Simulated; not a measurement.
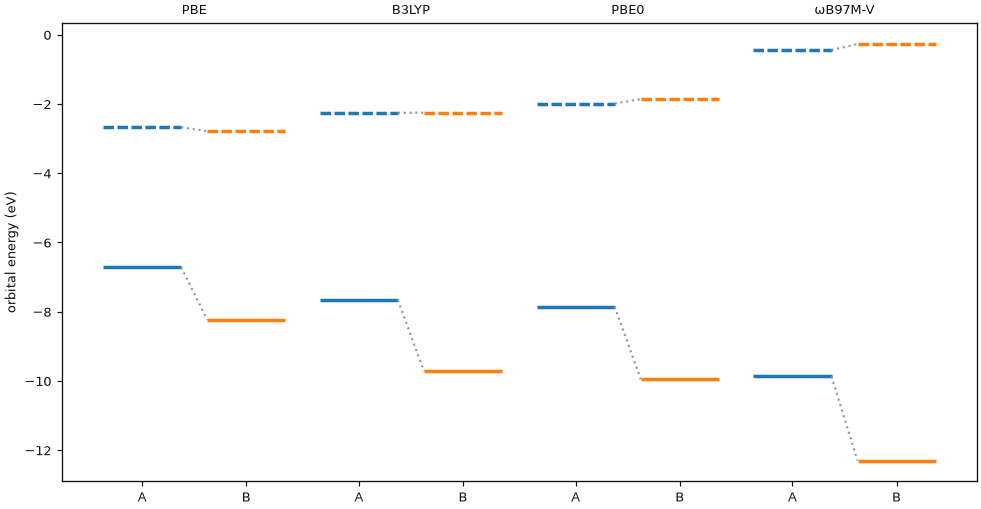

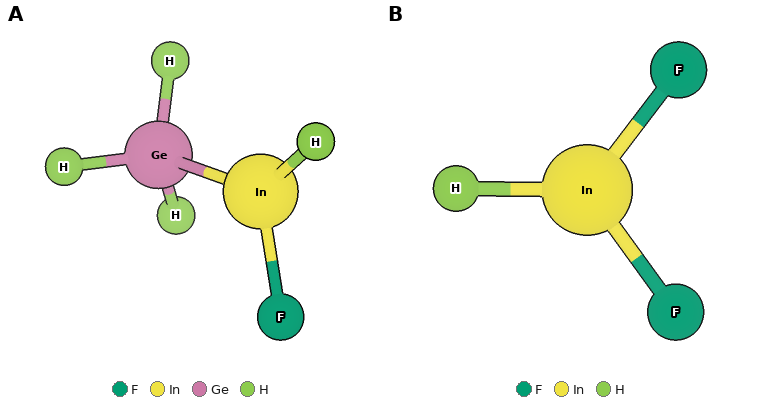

One change: A, InGeH₄F (SMILES [F][InH][GeH3]), becomes B, InHF₂ (SMILES [F][InH][F]). GeH₃ on In is replaced by F. HOMO (solid) and LUMO (dashed) computed in def2-TZVPP at PBE0-D4/def2-TZVP geometries, both minima by their frequencies, gas phase.

What does the change do to HOMO and LUMO?

Answer. PBE: the HOMO falls by 1.51 eV, the LUMO falls by 0.11 eV, and the separation goes from 4.04 to 5.44 eV. B3LYP: the HOMO falls by 2.06 eV, the LUMO hardly moves, and the separation goes from 5.41 to 7.48 eV. PBE0: the HOMO falls by 2.10 eV, the LUMO rises by 0.13 eV, and the separation goes from 5.87 to 8.10 eV. ωB97M-V: the HOMO falls by 2.43 eV, the LUMO rises by 0.18 eV, and the separation goes from 9.42 to 12.03 eV.

Do the functionals agree on the effect?

Answer. Not on every direction; the HOMO shift lies between −2.43 and −1.51 eV and the LUMO shift between −0.11 and 0.18 eV, while the separations themselves differ by up to 6.6 eV between functionals.

Note: core potentials past krypton; spin-orbit coupling is left out, and with In it can shift these values.
